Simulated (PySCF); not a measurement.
# C3HF2N2−: a tour of settings, part 2 of 2

PySCF 2.14.0. Atoms count from 0.

## (5) Ultraviolet spectrum: PBE0/def2-SVPD

The job: settings as JSON, then the geometry in Å.

```
{"job": {"kind": "uv", "xc": "PBE0", "basis": "def2-SVPD", "nstates": 25, "ntriplets": 5, "tda": true, "scf": {"aux": "def2-universal-jkfit"}}, "charge": -1, "multiplicity": 1}
F     -1.907385    -1.362301     0.059234
C     -0.774657    -0.595128     0.023664
C     -0.697642     0.769969    -0.000250
N      0.628154     1.105379    -0.034246
C      1.213946    -0.075965    -0.028354
F      2.567467    -0.184636    -0.054346
N      0.452403    -1.161413     0.005299
H     -1.473228     1.513508     0.004433
```

Method: TDA PBE0/def2-SVPD, vertical, gas phase, core orbitals frozen in the response.

What it wrote:

```text
final grid: 84192 points
cycle   1  E = -423.3219688116  dE =  1.284e+00  |g| = 6.690e-01  |ddm| = 4.374e+00
cycle   2  E = -423.2487305705  dE =  7.324e-02  |g| = 9.322e-01  |ddm| = 4.387e+00
cycle   3  E = -423.4129237934  dE = -1.642e-01  |g| = 1.006e-01  |ddm| = 2.788e+00
cycle   4  E = -423.4144617210  dE = -1.538e-03  |g| = 6.240e-02  |ddm| = 2.983e-01
cycle   5  E = -423.4152869001  dE = -8.252e-04  |g| = 1.558e-02  |ddm| = 1.440e-01
cycle   6  E = -423.4153401181  dE = -5.322e-05  |g| = 3.152e-03  |ddm| = 3.500e-02
cycle   7  E = -423.4153420694  dE = -1.951e-06  |g| = 1.211e-03  |ddm| = 4.791e-03
cycle   8  E = -423.4153423590  dE = -2.897e-07  |g| = 2.373e-04  |ddm| = 2.852e-03
cycle   9  E = -423.4153423716  dE = -1.257e-08  |g| = 7.056e-05  |ddm| = 4.973e-04
cycle  10  E = -423.4153423725  dE = -8.844e-10  |g| = 3.054e-05  |ddm| = 1.618e-04
converged SCF energy = -423.4153423725

Static polarisability (au): isotropic 52.256, principal 36.184 57.759 62.827

Singlet excitations
state   eV       nm        f      main configurations
  1   4.8319    256.6   0.01001   H->L 0.98
  2   5.3035    233.8   0.00370   H->L+1 0.98
  3   5.4998    225.4   0.00107   H->L+2 0.99
  4   6.3984    193.8   0.00066   H-1->L 0.94
  5   6.6737    185.8   0.01012   H-2->L 0.92
  6   6.8122    182.0   0.00004   H-1->L+1 0.94
  7   6.9897    177.4   0.04001   H-2->L+1 0.72, H->L+3 0.19
  8   7.0575    175.7   0.06800   H->L+3 0.60, H-2->L+1 0.18, H->L+6 0.08
  9   7.0621    175.6   0.00897   H-1->L+2 0.94
 10   7.1198    174.1   0.00255   H->L+5 0.94
 11   7.2552    170.9   0.02092   H->L+4 0.52, H-2->L+2 0.28, H-1->L+3 0.12
 12   7.3241    169.3   0.02625   H-2->L+2 0.65, H->L+4 0.27
 13   7.5653    163.9   0.00471   H->L+7 0.88, H->L+8 0.09
 14   7.5925    163.3   0.02127   H->L+6 0.85
 15   7.6773    161.5   0.00725   H->L+8 0.82
 16   7.7423    160.1   0.00234   H-2->L+3 0.76, H-2->L+4 0.11
 17   7.8546    157.8   0.00092   H->L+9 0.95
 18   7.9900    155.2   0.03659   H-3->L 0.93
 19   8.0099    154.8   0.00090   H-2->L+4 0.84, H-2->L+3 0.12
 20   8.3982    147.6   0.00893   H-3->L+1 0.82, H-1->L+3 0.12
 21   8.4011    147.6   0.00628   H->L+10 0.61, H->L+11 0.33
 22   8.5396    145.2   0.18140   H-1->L+3 0.45, H-3->L+2 0.16, H-3->L+1 0.15
 23   8.5921    144.3   0.02681   H->L+11 0.59, H->L+10 0.36
 24   8.6542    143.3   0.15968   H-3->L+2 0.66, H-1->L+3 0.17
 25   8.6812    142.8   0.00006   H-1->L+5 0.98

Triplet excitations (Tamm-Dancoff, eV): 4.6921 5.0202 5.1908 5.3924 5.4756
```

Run time: 14 s. Hardware: 1 thread of Arm Neoverse V1, shared host; peak memory 0.75 GiB.

This run: HOMO -0.97 eV, LUMO 5.03 eV; lowest singlet 4.83 eV.

## (6) J couplings: B97-2/IGLO-II

Same as in step 5 but for these lines:

```diff
@@ -1,2 +1,2 @@
-{"job": {"kind": "uv", "xc": "PBE0", "basis": "def2-SVPD", "nstates": 25, "ntriplets": 5, "tda": true, "scf": {"aux": "def2-universal-jkfit"}}, "charge": -1, "multiplicity": 1}
+{"job": {"kind": "j", "xc": "B97-2", "basis": "IGLO-II", "scf": {"guess": "atom"}}, "charge": -1, "multiplicity": 1}
 F     -1.907385    -1.362301     0.059234
```

With the program's defaults for keys left out, this is: B97-2/IGLO-II indirect spin-spin coupling, non-relativistic, gas phase.

What it wrote:

```text
final grid: 84192 points
cycle   1  E = -423.7829203267  dE =  2.199e+00  |g| = 1.224e+00  |ddm| = 2.824e+00
cycle   2  E = -423.5869463192  dE =  1.960e-01  |g| = 1.525e+00  |ddm| = 2.367e+00
cycle   3  E = -424.0941846455  dE = -5.072e-01  |g| = 3.015e-01  |ddm| = 1.519e+00
cycle   4  E = -424.1095812834  dE = -1.540e-02  |g| = 8.938e-02  |ddm| = 2.503e-01
cycle   5  E = -424.1105615982  dE = -9.803e-04  |g| = 5.272e-02  |ddm| = 9.035e-02
cycle   6  E = -424.1111521602  dE = -5.906e-04  |g| = 7.750e-03  |ddm| = 3.960e-02
cycle   7  E = -424.1111616560  dE = -9.496e-06  |g| = 3.246e-03  |ddm| = 6.185e-03
cycle   8  E = -424.1111635710  dE = -1.915e-06  |g| = 6.311e-04  |ddm| = 2.354e-03
cycle   9  E = -424.1111636471  dE = -7.614e-08  |g| = 1.362e-04  |ddm| = 4.758e-04
cycle  10  E = -424.1111636500  dE = -2.882e-09  |g| = 7.560e-05  |ddm| = 1.489e-04
cycle  11  E = -424.1111636513  dE = -1.289e-09  |g| = 1.143e-05  |ddm| = 6.435e-05
cycle  12  E = -424.1111636513  dE = -2.274e-11  |g| = 5.362e-06  |ddm| = 1.144e-05
converged SCF energy = -424.1111636513

Indirect spin-spin couplings (Hz)
  i      j    bonds     total        FC       PSO       DSO        SD
  0 F    1 C    1   -303.107  -324.276    11.439     1.035     8.695
  0 F    2 C    2     20.507    34.335   -17.161    -0.156     3.490
  0 F    3 N    3      9.664     4.676     5.020     0.175    -0.207
  0 F    4 C    3     32.620    36.151    -3.081    -0.357    -0.093
  0 F    5 F    4    -26.372    -5.960   -17.121    -1.295    -1.996
  0 F    6 N    2    -38.869   -45.247     6.747     0.044    -0.413
  0 F    7 H    3     -9.587    -6.505    -1.922    -0.625    -0.535
  1 C    2 C    1     89.301    92.994    -5.712     0.366     1.654
  1 C    3 N    2     -0.253     0.165    -0.054    -0.010    -0.353
  1 C    4 C    2     30.349    27.860     1.700     0.119     0.669
  1 C    5 F    3      4.607     7.259    -2.070    -0.383    -0.199
  1 C    6 N    1     -8.646   -12.268     4.044    -0.135    -0.286
  1 C    7 H    2      6.652     7.662    -0.744    -0.274     0.008
  2 C    3 N    1     -0.717    -3.897     3.355    -0.106    -0.068
  2 C    4 C    2      6.587     5.130     0.743     0.064     0.650
  2 C    5 F    3      4.666     9.399    -4.289    -0.457     0.014
  2 C    6 N    2      0.068    -0.138     0.311     0.010    -0.115
  2 C    7 H    1    161.308   159.199     0.463     1.151     0.495
  3 N    4 C    1     -7.668   -11.765     5.041    -0.138    -0.807
  3 N    5 F    2    -39.852   -48.700    10.543     0.063    -1.758
  3 N    6 N    2     -2.508    -1.543    -0.951    -0.012    -0.002
  3 N    7 H    2    -10.315   -10.838     0.398     0.126    -0.001
  4 C    5 F    1   -273.116  -282.014     1.813     1.131     5.954
  4 C    6 N    1    -10.062   -13.730     4.353    -0.143    -0.541
  4 C    7 H    3     16.344    16.242     0.615    -0.553     0.040
  5 F    6 N    2    -37.833   -45.559     8.883     0.050    -1.207
  5 F    7 H    4     -2.071    -0.775     0.376    -1.776     0.104
  6 N    7 H    3     -0.122    -0.346    -0.053     0.258     0.019
```

Run time: 23 s. Hardware: 1 thread of Arm Neoverse V1, shared host; peak memory 0.82 GiB.

A choice of the couplings up to four bonds, sorted by the number of bonds; isotopes 13C, 19F, 1H, 15N:

```tsv
pair	bonds	J (Hz)	Fermi contact (Hz)	dihedral (°)
F0–C1	1	-303.1	-324.3	–
C4–F5	1	-273.1	-282.0	–
C2–H7	1	161.3	159.2	–
C1–C2	1	89.3	93.0	–
C4–N6	1	-10.1	-13.7	–
C1–N6	1	-8.6	-12.3	–
N3–C4	1	-7.7	-11.8	–
N3–F5	2	-39.9	-48.7	–
F0–N6	2	-38.9	-45.2	–
F5–N6	2	-37.8	-45.6	–
C1–C4	2	30.3	27.9	–
F0–C2	2	20.5	34.3	–
N3–H7	2	-10.3	-10.8	–
C1–H7	2	6.7	7.7	–
C2–C4	2	6.6	5.1	–
N3–N6	2	-2.5	-1.5	–
F0–C4	3	32.6	36.2	180
C4–H7	3	16.3	16.2	-180
F0–N3	3	9.7	4.7	-180
F0–H7	3	-9.6	-6.5	0
C2–F5	3	4.7	9.4	-180
C1–F5	3	4.6	7.3	180
F0–F5	4	-26.4	-6.0	–
F5–H7	4	-2.1	-0.8	–
```

Quadrupole couplings from the field gradients of the same density:

```tsv
atom	isotope	eQq/h (MHz)	η
N3	14N	-3.465	0.53
N6	14N	-3.199	0.67
```

Joined with the shifts from before (X3LYP/pcSseg-1, unscaled), the couplings predict the line list below for 500 MHz.

¹H NMR δ 5.48 (dd, J = 9.6, 2.1 Hz, 1H).

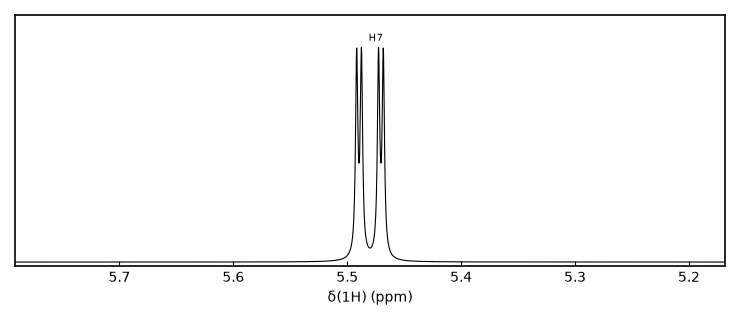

Simulated proton spectrum at 500 MHz, by exact diagonalisation of each spin system; lines 1.2 Hz wide, exchangeable protons uncoupled.

## (7) Comparing the runs: electronic excitations

Excitations and ground-state properties, with basis size and wall time:

```tsv
run	lowest singlet (eV)	brightest (eV)	f	gap (eV)	α (Å³)	functions	time
WP04/6-31G*	7.21	8.77	0.201	6.98	5.46	100	6.4 s
PBE0/def2-SVPD	4.83	8.54	0.181	6.00	7.74	154	14 s
```

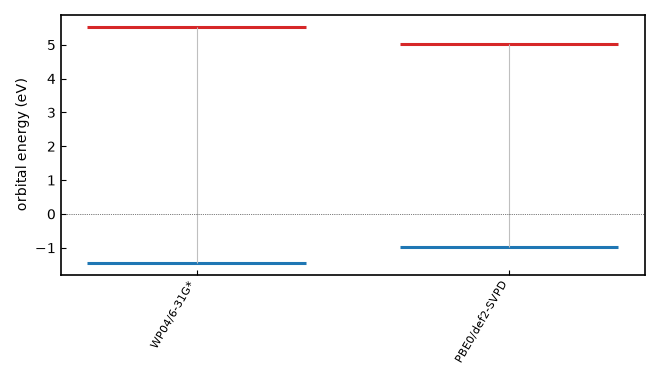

HOMO (blue) and LUMO (red) run by run.

## (8) Summary of results

What follows sums up all 2 parts.

| quantity | value |
| --- | --- |
| lowest singlet (WP04/6-31G*) | 7.21 eV (172 nm), f = 0.061 |
| brightest single state of those computed | state 9, 8.77 eV, f = 0.201 |
| lowest triplet | 5.08 eV |
| ¹³C shifts against TMS (X3LYP/pcSseg-1) | 164.0, 162.4, 95.9 ppm |
| ¹H shifts against TMS (X3LYP/pcSseg-1) | 5.48 ppm |
| ¹⁹F shifts against CFCl3 (X3LYP/pcSseg-1) | -138.0, -167.9 ppm |
| ¹⁵N shifts against NH3 (X3LYP/pcSseg-1) | 246.6, 236.3 ppm |
| largest coupling of the table (B97-2/IGLO-II) | ¹J(F,C) F0–C1, -303.1 Hz |
| range of the lowest singlet | 4.83 to 7.21 eV |
| property runs in this session | 5, of which 0 failed and 1 gave unsound results |

In words: Single values in the summary come from the first sound run of each kind (WP04/6-31G*; X3LYP/pcSseg-1; B97-2/IGLO-II), which need not be the best level. The lowest singlet, at 7.21 eV, is HOMO→LUMO+1 0.46, HOMO→LUMO 0.37 and is bright; of the 12 states computed, the strongest absorption comes from state 9 at 8.77 eV. The lowest triplet lies 2.13 eV below the lowest singlet. The lowest singlet lies above −ε(HOMO); no detachment energy was computed, so the anion's states may not be bound. The basis of WP04/6-31G* has no diffuse functions, so Rydberg states are missing and the high states are unreliable. At X3LYP/pcSseg-1: The largest span, 348 ppm, is at N3, where the paramagnetic term is -315 ppm. NICS(1)zz of -27 ppm above the planar ring from C1 marks a diatropic (aromatic) ring current. Of the pairs tabulated at B97-2/IGLO-II, F0–C1 couples most strongly (-303.1 Hz; Fermi contact -324.3 Hz). Density functionals describe couplings to fluorine poorly, F–F couplings above all, so those rows are rough. The lowest singlet runs from 4.83 eV (PBE0/def2-SVPD) to 7.21 eV (WP04/6-31G*), while the orbital gap spans 6.00 to 6.98 eV. The lowest state need not be the same one in every run. The runs solved for a few states only, so the brightest column depends on that window.
